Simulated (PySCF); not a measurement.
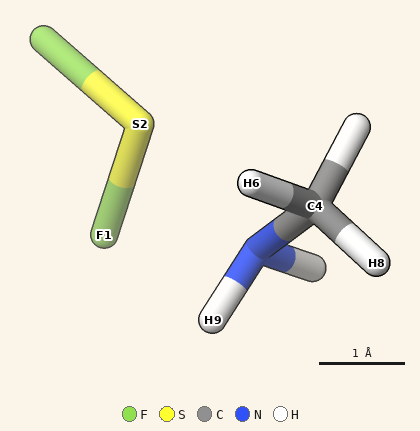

The input geometry (stick view, seen at a tilt; atoms are numbered from 1 in the order of the input). Bond lengths as drawn: C–H 1.08 to 1.11 Å, C–N 1.45 Å, F–S 1.68 to 1.70 Å and H–N 1.00 to 1.02 Å.

Geometry relaxation of CH5F2NS

CH5F2NS, SMILES FSF.CN, computed with PBE0-D3(BJ)/def2-SVPD geometry optimisation, gas phase (PySCF 2.14.0).

## The input
```
{"job": {"xc": "PBE0", "basis": "def2-SVPD", "d3": "d3bj", "grid": 2, "kind": "geom", "shake": 0.01}, "charge": 0, "multiplicity": 1, "parts": [{"atoms": "0-2", "charge": 0, "multiplicity": 1}, {"atoms": "3-9", "charge": 0, "multiplicity": 1}]}
F      1.466935     0.051366     0.008585
S      0.101179     0.933986     0.444316
F     -0.910114    -0.036965    -0.518483
C      0.988975     2.985230     2.450739
N      1.613707     2.021292     1.573631
H      0.295408     2.448217     3.131299
H      0.356891     3.646106     1.844764
H      1.674183     3.586068     3.035156
H      2.149808     1.343784     2.120569
H      2.221095     2.477017     0.918607
```

The first line tells a small driver script what to run in PySCF; the rest is the geometry in Å.

Command:
```bash
OMP_NUM_THREADS=1 python <driver script> task.json out
```

## Log
```
step   0  E = -692.92742943  max force = 0.025215
step   1  E = -692.92903763  max force = 0.007837
step   2  E = -692.92934217  max force = 0.001927
step   3  E = -692.92939237  max force = 0.000775
step   4  E = -692.92940276  max force = 0.000826
step   5  E = -692.92940509  max force = 0.000783
step   6  E = -692.92941487  max force = 0.000145
optimisation converged
```

## Trajectory as extended XYZ (Å, eV, eV/Å), 7 frames, from step=0 to step=6
```
10
Properties=species:S:1:pos:R:3:forces:R:3 step=0 energy=-18855.51577
F     1.4669    0.0514    0.0086   -0.6775   0.2855   0.0764
S     0.1012    0.9340    0.4443    0.2036  -0.3929  -0.2988
F    -0.9101   -0.0370   -0.5185    0.3329   0.0719   0.1480
C     0.9890    2.9852    2.4507   -1.2966  -0.3902  -0.0413
N     1.6137    2.0213    1.5736    0.1721  -0.2934   0.8743
H     0.2954    2.4482    3.1313    0.3252   0.1773  -0.1393
H     0.3569    3.6461    1.8448    0.0301   0.1494  -0.0264
H     1.6742    3.5861    3.0352    0.4522   0.2499   0.2618
H     2.1498    1.3438    2.1206   -0.0229   0.0626  -0.3746
H     2.2211    2.4770    0.9186    0.4809   0.0799  -0.4802
10
Properties=species:S:1:pos:R:3:forces:R:3 step=1 energy=-18855.55953
F     1.3843    0.1904   -0.1701    0.4030  -0.0941  -0.0809
S     0.0773    0.8915    0.5336   -0.1912  -0.0189   0.0947
F    -0.9147   -0.1275   -0.3634   -0.2215   0.0328  -0.0383
C     0.9963    2.9851    2.4276    0.1884   0.1070  -0.0089
N     1.6659    2.0168    1.5788    0.0267   0.1208  -0.0804
H     0.3334    2.4539    3.1170   -0.0667  -0.0589   0.1025
H     0.3771    3.6418    1.8042   -0.0072   0.0138  -0.0361
H     1.6979    3.6065    3.0080   -0.0790  -0.0437  -0.0081
H     2.2163    1.3430    2.1004    0.0081  -0.0543   0.0538
H     2.2724    2.4465    0.8848   -0.0605  -0.0045   0.0017
10
Properties=species:S:1:pos:R:3:forces:R:3 step=2 energy=-18855.56781
F     1.4116    0.1680   -0.1657   -0.0215  -0.0315  -0.0301
S     0.0802    0.8587    0.5264   -0.0661   0.0845  -0.0274
F    -0.9509   -0.1218   -0.3758    0.0846  -0.0120   0.0262
C     1.0023    3.0018    2.4371   -0.0127  -0.0265  -0.0547
N     1.6679    2.0389    1.5795    0.0494  -0.0991   0.0509
H     0.3392    2.4634    3.1274    0.0044   0.0185   0.0058
H     0.3814    3.6587    1.8140   -0.0102   0.0174   0.0186
H     1.6985    3.6205    3.0219    0.0003   0.0059   0.0177
H     2.2171    1.3576    2.0962    0.0085   0.0429  -0.0015
H     2.2669    2.4682    0.8801   -0.0368   0.0000  -0.0053
10
Properties=species:S:1:pos:R:3:forces:R:3 step=3 energy=-18855.56918
F     1.4080    0.1741   -0.1713   -0.0203  -0.0153  -0.0015
S     0.0764    0.8699    0.5182    0.0042  -0.0322   0.0314
F    -0.9454   -0.1236   -0.3782    0.0398   0.0378  -0.0085
C     1.0023    2.9968    2.4395   -0.0092  -0.0200  -0.0153
N     1.6704    2.0284    1.5894   -0.0153   0.0105  -0.0210
H     0.3394    2.4631    3.1338    0.0028   0.0102  -0.0004
H     0.3802    3.6516    1.8148    0.0052  -0.0029   0.0054
H     1.6969    3.6194    3.0224    0.0048   0.0063   0.0106
H     2.2268    1.3576    2.1110   -0.0047   0.0011  -0.0064
H     2.2619    2.4559    0.8829   -0.0073   0.0045   0.0058
10
Properties=species:S:1:pos:R:3:forces:R:3 step=4 energy=-18855.56946
F     1.4070    0.1677   -0.1688    0.0355   0.0104   0.0160
S     0.0813    0.8703    0.5243   -0.0425  -0.0033   0.0053
F    -0.9379   -0.1171   -0.3798   -0.0200  -0.0045  -0.0173
C     0.9994    2.9957    2.4380   -0.0101   0.0014   0.0006
N     1.6645    2.0279    1.5853    0.0250   0.0049   0.0045
H     0.3374    2.4633    3.1338   -0.0021  -0.0033   0.0009
H     0.3769    3.6524    1.8162    0.0021  -0.0025  -0.0030
H     1.6958    3.6171    3.0208    0.0023  -0.0061  -0.0040
H     2.2233    1.3579    2.1051    0.0091  -0.0014   0.0024
H     2.2538    2.4573    0.8783    0.0007   0.0044  -0.0054
10
Properties=species:S:1:pos:R:3:forces:R:3 step=5 energy=-18855.56953
F     1.4068    0.1702   -0.1585    0.0102  -0.0125  -0.0101
S     0.0746    0.8683    0.5275    0.0352   0.0144  -0.0302
F    -0.9363   -0.1173   -0.3873   -0.0133   0.0008   0.0150
C     0.9999    2.9940    2.4363    0.0160   0.0166   0.0110
N     1.6681    2.0291    1.5826   -0.0403  -0.0003   0.0393
H     0.3385    2.4602    3.1315   -0.0007  -0.0090  -0.0016
H     0.3769    3.6505    1.8151   -0.0002  -0.0012  -0.0049
H     1.6954    3.6157    3.0202   -0.0049  -0.0018  -0.0020
H     2.2290    1.3603    2.1017    0.0062  -0.0016  -0.0018
H     2.2557    2.4614    0.8761   -0.0082  -0.0054  -0.0148
10
Properties=species:S:1:pos:R:3:forces:R:3 step=6 energy=-18855.56979
F     1.4096    0.1692   -0.1617   -0.0026  -0.0066  -0.0017
S     0.0777    0.8688    0.5238    0.0064   0.0068  -0.0039
F    -0.9384   -0.1163   -0.3864    0.0046   0.0000  -0.0021
C     0.9993    2.9947    2.4387   -0.0007   0.0020   0.0029
N     1.6659    2.0284    1.5856   -0.0018  -0.0014   0.0075
H     0.3381    2.4609    3.1343   -0.0013  -0.0003   0.0000
H     0.3762    3.6503    1.8165   -0.0007  -0.0001   0.0007
H     1.6951    3.6167    3.0214   -0.0007  -0.0001   0.0005
H     2.2275    1.3597    2.1043    0.0020   0.0014  -0.0015
H     2.2524    2.4591    0.8770   -0.0050  -0.0017  -0.0023
```

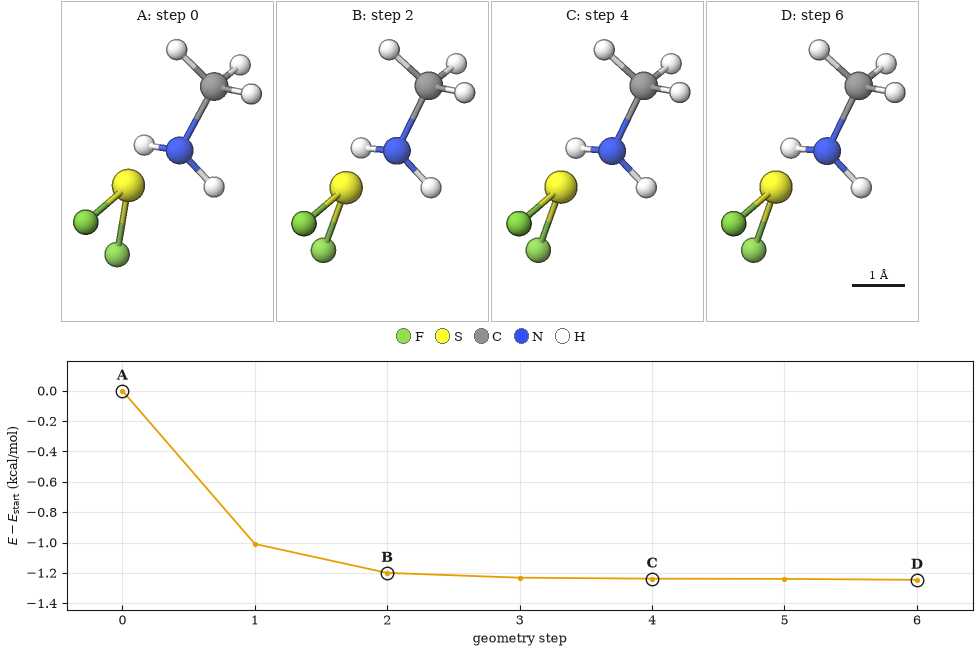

Frames of the relaxation (ball-and-stick view, seen at a tilt) above the curves, on which the letters mark them (steps are counted from 0).

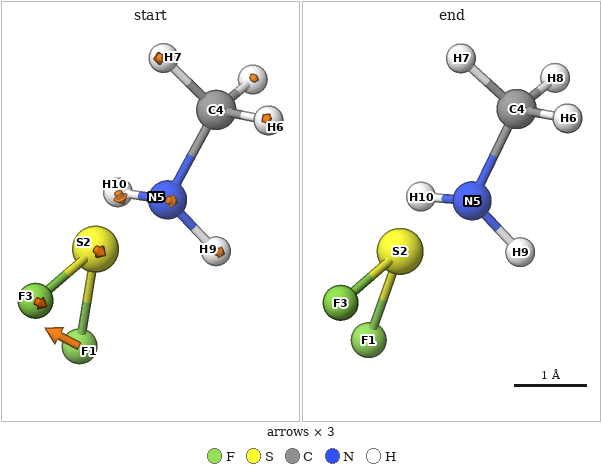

Before (left) and after (right) the relaxation, at one scale (ball-and-stick view, seen at a tilt). The orange arrows give the displacements, magnified 3 times. Over 6 geometry steps the energy falls by 1.25 kcal/mol. The largest force component goes from 1.3 to 0.0075 eV/Å. The atom that moves furthest after the best rigid fit is F1 (0.19 Å). Largest moves by element: F 0.19 Å, H 0.07 Å, S 0.07 Å, N 0.06 Å, C 0.03 Å. Among the contacts that change: F1–S2 1.684 → 1.653 Å, S2–F3 1.701 → 1.683 Å, C4–H8 1.083 → 1.100 Å, N5–H10 1.003 → 1.016 Å. Among the angles that change: C4–N5–H9 110.1° → 113.1°, C4–N5–H10 110.8° → 113.1°, H6–C4–H7 105.7° → 107.9°. (Atoms are counted from 1 in the order of the input.)

## Key numbers

```csv
quantity,value
outcome,converged
total energy,−692.929415 hartree
dipole moment,5.92 D
point group,C1
hardware,"1 CPU thread, shared host"
wall time,58 s
peak memory,0.71 GiB
```

Hardware: one thread of Intel Xeon Platinum 8375C. The machine was shared with other jobs.
